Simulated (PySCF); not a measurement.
# Cl3H3OSiZr ((Cl)3Zr-O-SiH3): what the fields show

```xyz
9

Zr    1.2255    1.0780   -0.5297
Cl    0.2364    2.1849   -2.3334
Cl    3.0728   -0.1736   -1.2478
Cl    1.8614    2.6056    1.1247
O    -0.0968   -0.0893    0.1617
Si   -1.2892   -1.1886    0.6054
H    -0.7495   -2.0680    1.6788
H    -1.6610   -1.9931   -0.5914
H    -2.4668   -0.4253    1.1061
```

Geometry: PBE0-D3(BJ)/def2-SVP; core potentials replace the inner electrons of Zr.

These are results of wB97X-D/def2-SVPD, SCF density, gas phase, scalar-relativistic core potentials on the heavy atoms (PySCF), not measurements.

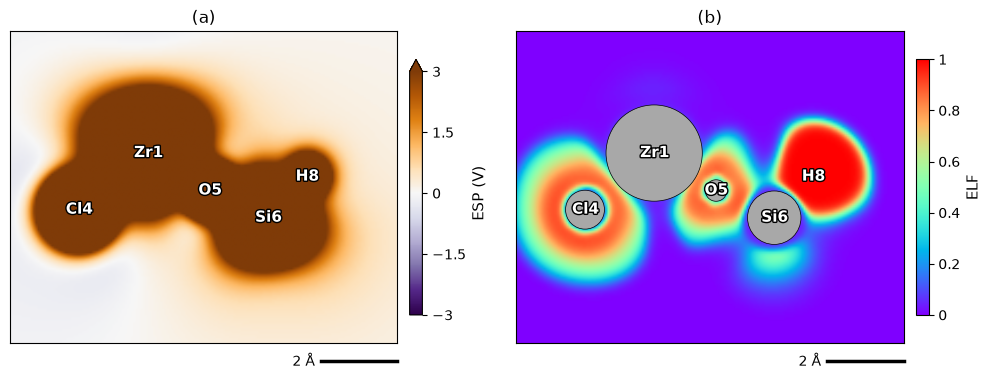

Figure 1. (a) electrostatic potential; (b) electron localisation function on the plane of atoms Cl4, Zr1 and O5. Grey discs cover the atomic cores in the ELF map.

**What do the fields say about this system?**

- The section cuts through Zr, Cl, O, Si and H sites.
- Si–O (1.68 Å): the ELF peaks at about 0.90 between the atoms (a polar covalent bond).
- Zr–O (1.89 Å): the ELF peaks at about 0.85 in the valence shell of O, 0.5 Å from its nucleus, and drops to about 0.20 between the two atoms.
- Zr–Cl (2.34 Å): the ELF peaks at about 0.85 in the valence shell of Cl, 0.8 Å from its nucleus, and is about 0.35 at the midpoint.
- Si–H (1.49 Å): the ELF climbs to about 1 towards the hydrogen, as it does in any bond to H.
- In this plane, outside the dense part of the molecule, the potential is most negative (−0.3 V) near Cl4.

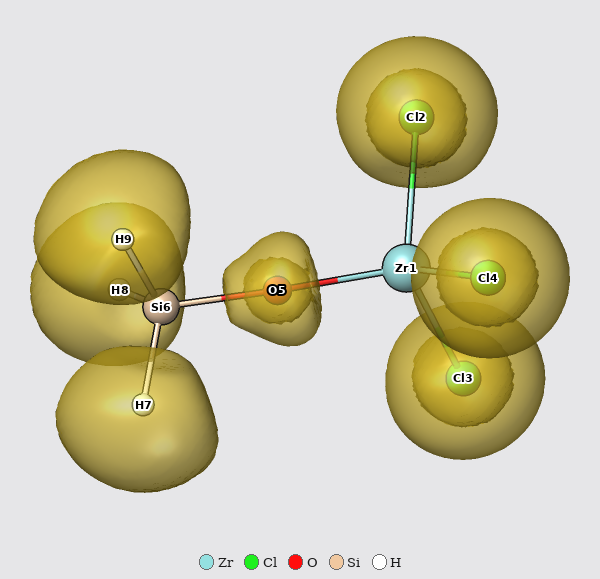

Figure 2. Isosurface of the ELF at 0.8 (yellow), seen at an oblique angle. Only the valence region is drawn (cores and ρ < 0.01 e/Å³ removed).

**Identify the bonds, lone pairs and shells in this picture.**

At this value the surface marks out three regions around hydrogen nuclei, three regions wrapped around Cl (the valence shell of each) and one region wrapped around O (its valence shell).

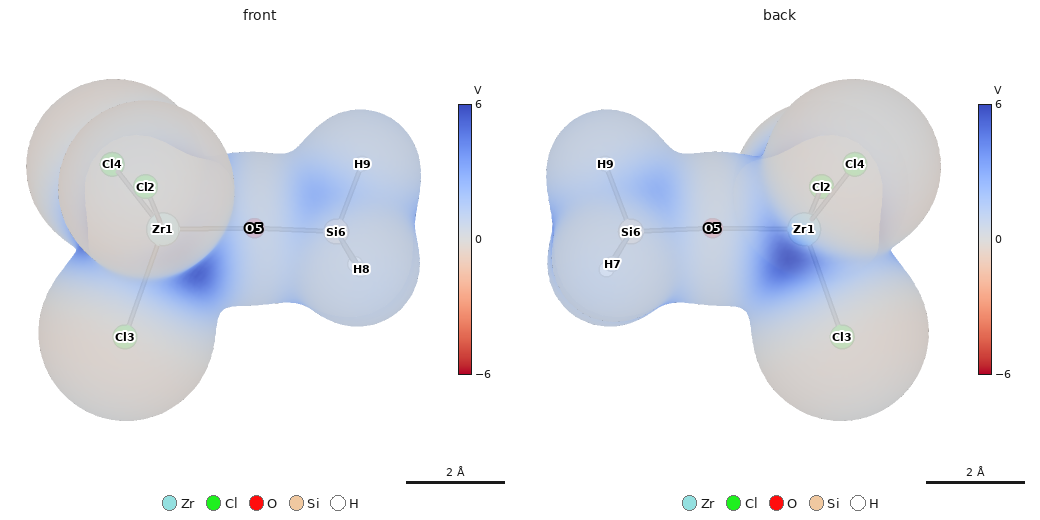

Figure 3. The electrostatic potential painted on the density surface at 0.004 e/bohr³, seen from the front and from behind; the colour scale runs from red (negative) to blue (positive).

**Describe the electrostatic potential map.**

The most negative region (about −0.3 V) lies over Cl2, Cl3 and Cl4, the most positive (about +5.3 V) over Zr1.

Run time: a run of the TDDFT wB97X-D/def2-SVPD calculation behind this (9 atoms in its input) took 3.7 min on one thread of Arm Neoverse V1, with a peak memory of 0.99 GiB. The host was shared with other jobs, which can slow a run.
